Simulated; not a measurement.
# BFH4N2: molecular dynamics

Purpose: to follow the molecule's vibrations and see whether its bonds hold. The start is relaxed first. Runs: 150 steps of 0.25 fs under a Langevin thermostat at 1000 K; 150 steps of 0.5 fs at constant energy, with velocities drawn for 200 K. SMILES of the start: NB(N)F.

Method: RKS CAM-B3LYP/6-31G*.

## Step 1: The system as given

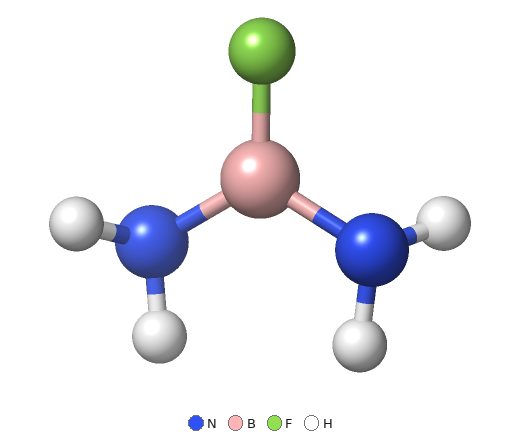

Start, viewed from a chosen angle; nitrogen blue, boron pink, fluorine green, hydrogen white.

As a file:

```xyz
8

N    -0.7941    0.9910   -0.1172
B    -0.1664   -0.2871   -0.4811
N     0.8893   -0.8769    0.3995
F    -0.4795   -0.9742   -1.6854
H    -0.6188    1.6983   -0.9170
H    -0.4100    1.4364    0.7387
H     1.0713   -0.2654    1.2553
H     0.6004   -1.7792    0.7514
```

## Step 2: Relaxing the start

Input file input.yaml:

```yaml
crystal:
  periodic: [false, false, false]
  atoms:
    - { symbol: "N", position_ang: [-0.7941, 0.991, -0.1172] }
    - { symbol: B, position_ang: [-0.1664, -0.2871, -0.4811] }
    - { symbol: "N", position_ang: [0.8893, -0.8769, 0.3995] }
    - { symbol: F, position_ang: [-0.4795, -0.9742, -1.6854] }
    - { symbol: H, position_ang: [-0.6188, 1.6983, -0.917] }
    - { symbol: H, position_ang: [-0.41, 1.4364, 0.7387] }
    - { symbol: H, position_ang: [1.0713, -0.2654, 1.2553] }
    - { symbol: H, position_ang: [0.6004, -1.7792, 0.7514] }
basis:
  gaussian: { orbitals: "6-31G*" }
hamiltonian:
  xc: cam_b3lyp
relax:
  f_tol: 0.02
  max_steps: 40
scf:
  lower_state_search: "off"
```

The run is started by

```
$ dft run input.yaml --threads 1 --pin off --max-ram 2048MiB --backend cpu --events-out ev --progress --plain --runs-dir out
```

Log (excerpt; [...] marks lines left out):

```text
Warning: RAYON_NUM_THREADS=1 ignored (pool sized by the plan → 1); use --threads N
[...]
Functional definition: CAM-B3LYP
[...]
757 factors; integrals over basis functions are off by at most 3.9e-4 eV
249 factors; integrals over basis functions are off by at most 7.2e-7 eV
[...]
mean field -6438.67290228 eV, -236.6168648695 hartree, gradient 2.1e-6 eV, S^2 0.000000; 0 other end points of the search recorded, 0 dependent functions left out
[...]
reference -6438.67298126 eV, -236.6168677721 hartree; 16, 16 occupied and 52, 52 virtual orbitals, 757 factors
relax step   1: F+E_penalty+E_count = -6438.67290228 eV  Δ(F+E_penalty+E_count) = +0.000e0 eV  max|allowed force component| = 2.667e0 eV/Å  Δτ_max = 0.0000 Å  (14 SCF iters, accepted)
[...]
relax step   5: F+E_penalty+E_count = -6439.59986975 eV  Δ(F+E_penalty+E_count) = -6.958e-4 eV  max|allowed force component| = 1.552e-1 eV/Å  Δτ_max = 0.0064 Å  (13 SCF iters, accepted)
[...]
relax step   6: F+E_penalty+E_count = -6439.60150545 eV  Δ(F+E_penalty+E_count) = -1.636e-3 eV  max|allowed force component| = 1.870e-2 eV/Å  Δτ_max = 0.0344 Å  (19 SCF iters, accepted)
Total energy: -6439.60158684 eV, -236.6509933978 hartree
Atom 0 at    -0.494468     1.127595    -0.252743 Å, force    -0.014364    -0.008790    -0.001447 eV/Å
Atom 1 at    -0.106451    -0.224771    -0.380225 Å, force     0.009035     0.001927     0.007305 eV/Å
Atom 2 at     0.636257    -0.932365     0.591219 Å, force    -0.017771    -0.001078    -0.008358 eV/Å
Atom 3 at    -0.465053    -0.881674    -1.502684 Å, force     0.018696     0.010140    -0.003029 eV/Å
Atom 4 at    -1.020203     1.589383    -0.977035 Å, force    -0.013753     0.000981     0.006085 eV/Å
Atom 5 at    -0.300123     1.701884     0.550678 Å, force     0.010572     0.008572    -0.009010 eV/Å
Atom 6 at     0.942864    -0.543449     1.467347 Å, force     0.015539     0.000379    -0.000754 eV/Å
Atom 7 at     0.899379    -1.893703     0.447642 Å, force    -0.007955    -0.012131     0.009206 eV/Å
Dipole moment:     0.117843     0.225314     0.391534 e Å
Checks for a lower state left out: stability, starts, cluster_reference, orbital_swaps, neighbouring_geometries, increment
```

It took 12 s on 1 thread of Arm Neoverse V1, shared host; peak memory 0.13 GiB.

The steps of the relaxation:

| step | energy from step 1 (eV) | largest force component (eV/Å) |
| --- | --- | --- |
| 1 | 0.0000 | 2.6670 |
| 2 | -0.5514 | 1.5311 |
| 3 | -0.8790 | 1.3566 |
| 4 | -0.9263 | 0.1636 |
| 5 | -0.9270 | 0.1552 |
| 6 | -0.9286 | 0.0187 |

Step 1 is the start.

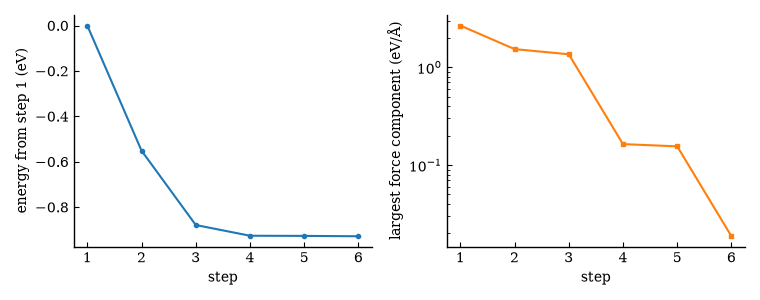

How energy and force went from step to step.

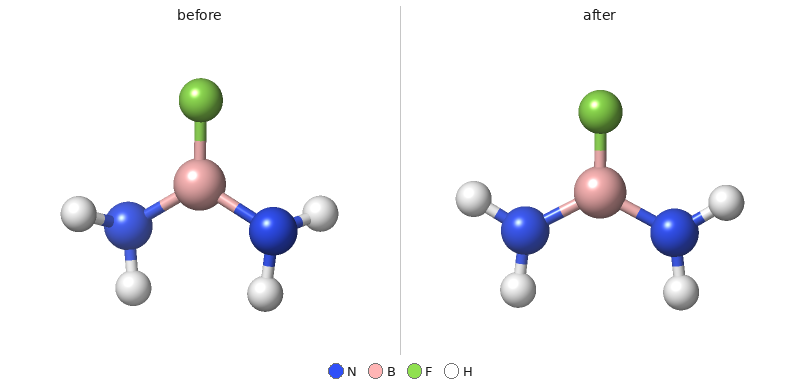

Before and after, at one scale.

After: Bond lengths: N1–B2 1.413 Å, B2–N3 1.413 Å, B2–F4 1.349 Å, N1–H5 1.007 Å, N1–H6 1.007 Å, N3–H7 1.006 Å, N3–H8 1.007 Å. Angles: N1–B2–N3 124.2°, N1–B2–F4 117.9°, N3–B2–F4 117.9°, B2–N1–H5 121.2°, B2–N1–H6 124.4°, H5–N1–H6 114.4°, B2–N3–H7 124.4°, B2–N3–H8 121.2°, H7–N3–H8 114.4°.

## Step 3: Run 1

150 steps of 0.25 fs under a Langevin thermostat at 1000 K, from the relaxed start.

Input file input.yaml:

```yaml
crystal:
  periodic: [false, false, false]
  atoms:
    - { symbol: "N", position_ang: [-0.494468, 1.127595, -0.252743] }
    - { symbol: B, position_ang: [-0.106451, -0.224771, -0.380225] }
    - { symbol: "N", position_ang: [0.636257, -0.932365, 0.591219] }
    - { symbol: F, position_ang: [-0.465053, -0.881674, -1.502684] }
    - { symbol: H, position_ang: [-1.020203, 1.589383, -0.977035] }
    - { symbol: H, position_ang: [-0.300123, 1.701884, 0.550678] }
    - { symbol: H, position_ang: [0.942864, -0.543449, 1.467347] }
    - { symbol: H, position_ang: [0.899379, -1.893703, 0.447642] }
basis:
  gaussian: { orbitals: "6-31G*" }
hamiltonian:
  xc: cam_b3lyp
md:
  timestep: 0.25
  n_steps: 150
  ensemble: nvt_langevin
  temperature: 1000.0
  initial_velocities: maxwell_boltzmann
  seed: 559219
  friction: 1.0
scf:
  lower_state_search: "off"
```

The run is started by

```
$ dft run input.yaml --threads 1 --pin off --max-ram 2048MiB --backend cpu --events-out ev --progress --plain --runs-dir out
```

Log (excerpt; [...] marks lines left out):

```text
Warning: RAYON_NUM_THREADS=1 ignored (pool sized by the plan → 1); use --threads N
[...]
Functional definition: CAM-B3LYP
[...]
756 factors; integrals over basis functions are off by at most 3.5e-4 eV
249 factors; integrals over basis functions are off by at most 8.4e-7 eV
[...]
mean field -6439.60150793 eV, -236.6509904977 hartree, gradient 7.4e-7 eV, S^2 0.000000; 0 other end points of the search recorded, 0 dependent functions left out
[...]
reference -6439.60158930 eV, -236.6509934881 hartree; 16, 16 occupied and 52, 52 virtual orbitals, 756 factors
md step     0: t =     0.00 fs  T =   875.0 K  F+E_penalty+E_count = -6439.60150793 eV  E_kin = 0.904820 eV  (14 SCF iters)
[...]
md step    18: t =     4.50 fs  T =  1322.1 K  F+E_penalty+E_count = -6439.45292189 eV  E_kin = 1.367204 eV  (19 SCF iters)
[...]
md step    36: t =     9.00 fs  T =   733.5 K  F+E_penalty+E_count = -6438.95723985 eV  E_kin = 0.758527 eV  (19 SCF iters)
[...]
md step    54: t =    13.50 fs  T =  1233.1 K  F+E_penalty+E_count = -6438.71479230 eV  E_kin = 1.275079 eV  (19 SCF iters)
[...]
md step    72: t =    18.00 fs  T =   910.5 K  F+E_penalty+E_count = -6438.77931786 eV  E_kin = 0.941491 eV  (19 SCF iters)
md step    73: t =    18.25 fs  T =   921.9 K  F+E_penalty+E_count = -6438.84810482 eV  E_kin = 0.953286 eV  (19 SCF iters)
md step    74: t =    18.50 fs  T =   786.0 K  F+E_penalty+E_count = -6438.90766615 eV  E_kin = 0.812834 eV  (19 SCF iters)
```

## Step 4: The log goes on: dynamics from the start

The log, continued (excerpt; [...] marks lines left out):

```text
md step    75: t =    18.75 fs  T =  1001.5 K  F+E_penalty+E_count = -6438.98132011 eV  E_kin = 1.035635 eV  (19 SCF iters)
[...]
md step    94: t =    23.50 fs  T =   629.5 K  F+E_penalty+E_count = -6438.96331567 eV  E_kin = 0.650942 eV  (19 SCF iters)
[...]
md step   113: t =    28.25 fs  T =  1191.8 K  F+E_penalty+E_count = -6439.34297092 eV  E_kin = 1.232405 eV  (19 SCF iters)
[...]
md step   132: t =    33.00 fs  T =  1042.4 K  F+E_penalty+E_count = -6438.91144463 eV  E_kin = 1.077969 eV  (19 SCF iters)
[...]
md step   149: t =    37.25 fs  T =  1445.1 K  F+E_penalty+E_count = -6439.00791535 eV  E_kin = 1.494392 eV  (19 SCF iters)
[...]
md step   150: t =    37.50 fs  T =  1473.4 K  F+E_penalty+E_count = -6439.00901317 eV  E_kin = 1.523648 eV  (19 SCF iters)
Total energy: -6439.00909286 eV, -236.6292196457 hartree
Atom 0 at    -0.514916     1.117469    -0.318415 Å, force     1.272378    -1.154049     2.724059 eV/Å
Atom 1 at    -0.090421    -0.258959    -0.420392 Å, force    -0.338827    -0.347291     0.268041 eV/Å
Atom 2 at     0.673139    -0.911972     0.697785 Å, force    -1.207944     1.024225    -1.068951 eV/Å
Atom 3 at    -0.488076    -0.935846    -1.543292 Å, force     0.891246     0.124832     0.986510 eV/Å
Atom 4 at    -1.147360     1.681435    -0.874935 Å, force     0.151819    -0.446856     0.271702 eV/Å
Atom 5 at    -0.383905     1.359888     0.703346 Å, force    -0.585483     0.670749    -1.990134 eV/Å
Atom 6 at     0.658938    -0.444854     1.641116 Å, force     0.293258    -1.180025    -1.539630 eV/Å
Atom 7 at     0.978606    -1.902554     0.639810 Å, force    -0.476447     1.308414     0.348401 eV/Å
Dipole moment:    -0.047635     0.157136     0.463251 e Å
Checks for a lower state left out: stability, starts, cluster_reference, orbital_swaps, neighbouring_geometries, increment
```

Wall time 4.3 min (1 thread of Arm Neoverse V1, shared host); peak memory 0.12 GiB.

## Step 5: Frames and traces

One step in 8; energies are changes from step 0:

| time (fs) | T (K) | potential energy change (meV/atom) |
| --- | --- | --- |
| 0.0 | 875 | 0.0 |
| 2.0 | 1340 | 16.4 |
| 4.0 | 1152 | 26.2 |
| 6.0 | 808 | 19.8 |
| 8.0 | 1277 | 73.7 |
| 10.0 | 1059 | 81.2 |
| 12.0 | 751 | 97.1 |
| 14.0 | 1054 | 105.4 |
| 16.0 | 755 | 109.0 |
| 18.0 | 910 | 102.8 |
| 20.0 | 1307 | 48.0 |
| 22.0 | 670 | 63.6 |
| 24.0 | 877 | 80.8 |
| 26.0 | 1079 | 38.3 |
| 28.0 | 1008 | 34.3 |
| 30.0 | 1127 | 57.7 |
| 32.0 | 1126 | 87.1 |
| 34.0 | 994 | 86.3 |
| 36.0 | 961 | 71.1 |
| 37.5 | 1473 | 74.1 |

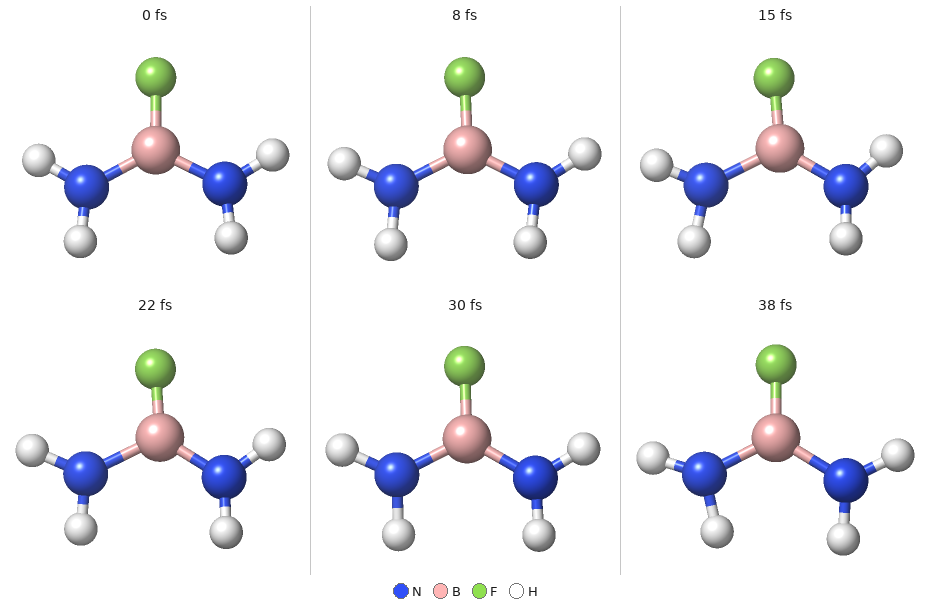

Six frames of the run, seen from a chosen angle. Sticks join atoms within a bonding distance in each frame.

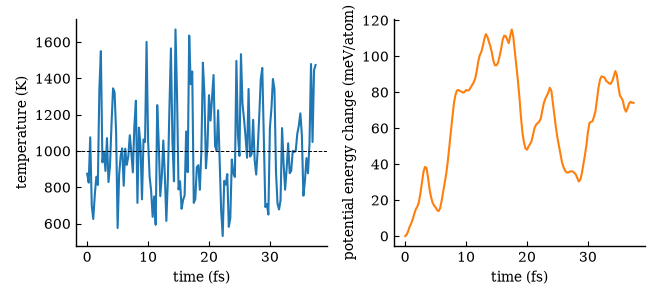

Traces against time; each panel has its own scale. The dashed line is the set temperature.

## Step 6: Snapshots as a file

Positions (Å) and forces (eV/Å):

```xyz
8
time_fs=4.8 T=1103 dE=0.1356
N    -0.539    1.119   -0.238    0.153   -0.537   -0.365
B    -0.100   -0.226   -0.364   -0.759   -0.497   -1.471
N     0.630   -0.949    0.606   -1.304    1.569   -1.361
F    -0.472   -0.867   -1.538    0.495    0.475    1.154
H    -0.935    1.618   -1.031    0.159   -0.180    0.469
H    -0.326    1.661    0.574   -0.025    0.463    0.160
H     0.944   -0.445    1.388    0.725    0.052    1.287
H     0.873   -1.886    0.464    0.556   -1.346    0.127
8
time_fs=9.5 T=1049 dE=0.6378
N    -0.544    1.115   -0.274    0.006    2.650    1.877
B    -0.096   -0.261   -0.383   -1.330    2.211   -0.790
N     0.610   -0.936    0.596    0.842    0.919    1.762
F    -0.460   -0.855   -1.512   -0.047   -0.825   -0.770
H    -0.990    1.780   -0.953    0.729   -1.860    0.448
H    -0.410    1.724    0.607   -0.045   -1.806   -1.759
H     0.928   -0.285    1.405   -0.389   -2.693   -1.681
H     0.790   -1.950    0.470    0.234    1.404    0.913
8
time_fs=14.0 T=1054 dE=0.8432
N    -0.549    1.119   -0.307    1.496   -0.565    5.585
B    -0.117   -0.302   -0.402   -0.174    4.739    2.132
N     0.632   -0.923    0.625   -1.396   -0.080   -2.081
F    -0.463   -0.830   -1.525   -0.315   -2.020   -2.008
H    -0.867    1.720   -0.977   -1.052    1.121   -2.803
H    -0.524    1.755    0.604    0.264   -2.427   -2.373
H     1.016   -0.388    1.379    0.331   -0.670    0.340
H     0.732   -1.902    0.399    0.847   -0.098    1.209
8
time_fs=18.8 T=1002 dE=0.6202
N    -0.563    1.113   -0.310    2.131   -1.510    4.874
B    -0.108   -0.297   -0.374   -2.393    4.932   -1.416
N     0.611   -0.893    0.599    0.621   -2.504   -0.214
F    -0.491   -0.854   -1.510    0.188   -1.368   -0.740
H    -0.996    1.681   -0.925   -1.776    1.286   -3.459
H    -0.558    1.716    0.550    0.509   -1.453   -0.768
H     0.918   -0.509    1.441    0.481    0.642    1.323
H     0.795   -1.875    0.453    0.239   -0.024    0.399
8
time_fs=23.5 T=629 dE=0.6382
N    -0.555    1.110   -0.304   -0.549    0.315   -1.127
B    -0.133   -0.318   -0.399   -0.088    5.591    3.158
N     0.625   -0.892    0.639   -0.438    0.332   -0.165
F    -0.473   -0.855   -1.487   -0.541   -2.812   -3.420
H    -0.991    1.753   -1.044    0.947   -2.097    1.297
H    -0.618    1.589    0.573    0.261    0.064    0.473
H     0.865   -0.433    1.529   -0.102   -0.765   -0.989
H     0.872   -1.839    0.448    0.511   -0.627    0.774
8
time_fs=28.0 T=1008 dE=0.2746
N    -0.523    1.115   -0.295    0.595   -1.221    0.828
B    -0.133   -0.256   -0.387    0.206    1.040    0.575
N     0.652   -0.891    0.650   -0.137   -1.390   -0.412
F    -0.493   -0.869   -1.524    0.509   -0.664    0.037
H    -0.945    1.661   -1.006   -0.511    0.191   -0.609
H    -0.585    1.494    0.622    0.057    0.708    0.477
H     0.806   -0.558    1.623   -0.201   -0.341   -1.448
H     0.937   -1.893    0.485   -0.520    1.676    0.553
8
time_fs=32.8 T=903 dE=0.7049
N    -0.529    1.103   -0.298   -0.927    0.618   -1.314
B    -0.134   -0.276   -0.416    0.489    1.006    1.125
N     0.672   -0.896    0.667   -2.650    4.495   -1.279
F    -0.504   -0.896   -1.535    0.464   -0.787   -0.157
H    -1.049    1.750   -1.040    1.557   -2.301    2.661
H    -0.496    1.378    0.676   -0.245    1.019   -0.420
H     0.741   -0.441    1.583    0.185   -0.609   -0.703
H     0.965   -1.789    0.570    1.126   -3.441    0.087
8
time_fs=37.5 T=1473 dE=0.5925
N    -0.515    1.117   -0.318    1.272   -1.154    2.724
B    -0.090   -0.259   -0.420   -0.339   -0.347    0.268
N     0.673   -0.912    0.698   -1.208    1.024   -1.069
F    -0.488   -0.936   -1.543    0.891    0.125    0.987
H    -1.147    1.681   -0.875    0.152   -0.447    0.272
H    -0.384    1.360    0.703   -0.586    0.671   -1.990
H     0.659   -0.445    1.641    0.293   -1.180   -1.540
H     0.979   -1.903    0.640   -0.476    1.308    0.348
```

On run 1: Against a set 1000 K the second half averages 1038 K with a spread of 244 K. A friction of 1 per fs wipes out velocities within 1 fs: the temperature is held, but the motion is overdamped and says nothing of rates. The bonding pattern survives the run.

## Step 7: Run 2

150 steps of 0.5 fs at constant energy, with velocities drawn for 200 K, starting from the last frame of an earlier run, with new velocities.

Input file input.yaml:

```yaml
crystal:
  periodic: [false, false, false]
  atoms:
    - { symbol: "N", position_ang: [-0.514916, 1.117469, -0.318415] }
    - { symbol: B, position_ang: [-0.090421, -0.258959, -0.420392] }
    - { symbol: "N", position_ang: [0.673139, -0.911972, 0.697785] }
    - { symbol: F, position_ang: [-0.488076, -0.935846, -1.543292] }
    - { symbol: H, position_ang: [-1.14736, 1.681435, -0.874935] }
    - { symbol: H, position_ang: [-0.383905, 1.359888, 0.703346] }
    - { symbol: H, position_ang: [0.658938, -0.444854, 1.641116] }
    - { symbol: H, position_ang: [0.978606, -1.902554, 0.63981] }
basis:
  gaussian: { orbitals: "6-31G*" }
hamiltonian:
  xc: cam_b3lyp
md:
  timestep: 0.5
  n_steps: 150
  ensemble: nve
  temperature: 200.0
  initial_velocities: maxwell_boltzmann
  seed: 447943
scf:
  lower_state_search: "off"
```

The run is started by

```
$ dft run input.yaml --threads 1 --pin off --max-ram 2048MiB --backend cpu --events-out ev --progress --plain --runs-dir out
```

Log (excerpt; [...] marks lines left out):

```text
Warning: RAYON_NUM_THREADS=1 ignored (pool sized by the plan → 1); use --threads N
[...]
Functional definition: CAM-B3LYP
[...]
757 factors; integrals over basis functions are off by at most 4.5e-4 eV
249 factors; integrals over basis functions are off by at most 8.1e-7 eV
[...]
mean field -6439.00900754 eV, -236.6292165101 hartree, gradient 4.6e-6 eV, S^2 0.000000; 0 other end points of the search recorded, 0 dependent functions left out
[...]
reference -6439.00908862 eV, -236.6292194898 hartree; 16, 16 occupied and 52, 52 virtual orbitals, 757 factors
md step     0: t =     0.00 fs  T =   200.0 K  F+E_penalty+E_count = -6439.00900754 eV  E_kin = 0.155112 eV  conserved = -6438.85389554 eV  (13 SCF iters)
[...]
md step    19: t =     9.50 fs  T =   580.3 K  F+E_penalty+E_count = -6439.30476438 eV  E_kin = 0.450079 eV  conserved = -6438.85468543 eV  (19 SCF iters)
[...]
md step    38: t =    19.00 fs  T =   309.6 K  F+E_penalty+E_count = -6439.09497600 eV  E_kin = 0.240131 eV  conserved = -6438.85484522 eV  (20 SCF iters)
[...]
md step    57: t =    28.50 fs  T =   686.3 K  F+E_penalty+E_count = -6439.38836413 eV  E_kin = 0.532229 eV  conserved = -6438.85613492 eV  (19 SCF iters)
[...]
md step    74: t =    37.00 fs  T =   245.1 K  F+E_penalty+E_count = -6439.04428139 eV  E_kin = 0.190109 eV  conserved = -6438.85417201 eV  (19 SCF iters)
md step    75: t =    37.50 fs  T =   288.5 K  F+E_penalty+E_count = -6439.07890463 eV  E_kin = 0.223786 eV  conserved = -6438.85511863 eV  (19 SCF iters)
```

## Step 8: More of the same log: dynamics from the last frame of an earlier run

The log, continued (excerpt; [...] marks lines left out):

```text
md step    76: t =    38.00 fs  T =   335.4 K  F+E_penalty+E_count = -6439.11635187 eV  E_kin = 0.260131 eV  conserved = -6438.85622095 eV  (19 SCF iters)
[...]
md step    94: t =    47.00 fs  T =   650.8 K  F+E_penalty+E_count = -6439.36084812 eV  E_kin = 0.504697 eV  conserved = -6438.85615082 eV  (19 SCF iters)
[...]
md step   112: t =    56.00 fs  T =   377.5 K  F+E_penalty+E_count = -6439.14842261 eV  E_kin = 0.292811 eV  conserved = -6438.85561196 eV  (19 SCF iters)
[...]
md step   130: t =    65.00 fs  T =   688.7 K  F+E_penalty+E_count = -6439.38990782 eV  E_kin = 0.534105 eV  conserved = -6438.85580248 eV  (19 SCF iters)
[...]
md step   148: t =    74.00 fs  T =   366.4 K  F+E_penalty+E_count = -6439.13900569 eV  E_kin = 0.284165 eV  conserved = -6438.85484047 eV  (19 SCF iters)
[...]
Total energy: -6439.19700025 eV, -236.6361251146 hartree
Atom 0 at    -0.530648     1.105264    -0.325637 Å, force     0.234982    -0.170444     1.434868 eV/Å
Atom 1 at    -0.143608    -0.293992    -0.371847 Å, force     0.150889     1.234124    -0.842875 eV/Å
Atom 2 at     0.711037    -0.909323     0.661669 Å, force    -1.517415    -0.311835    -0.496042 eV/Å
Atom 3 at    -0.460447    -0.914037    -1.533483 Å, force     0.332464    -0.442644     0.720056 eV/Å
Atom 4 at    -1.086237     1.768798    -0.890708 Å, force     0.544337    -1.428244     0.107038 eV/Å
Atom 5 at    -0.336661     1.525365     0.580826 Å, force    -0.012460     0.193850    -0.293691 eV/Å
Atom 6 at     0.555875    -0.560194     1.608579 Å, force     0.233985     0.021370    -0.334949 eV/Å
Atom 7 at     0.714930    -1.942616     0.707375 Å, force     0.033218     0.903823    -0.294407 eV/Å
Dipole moment:    -0.183053     0.163666     0.492960 e Å
Checks for a lower state left out: stability, starts, cluster_reference, orbital_swaps, neighbouring_geometries, increment
```

It took 4.4 min on 1 thread of Arm Neoverse V1, shared host; peak memory 0.12 GiB.

[end of part 1 of 2]
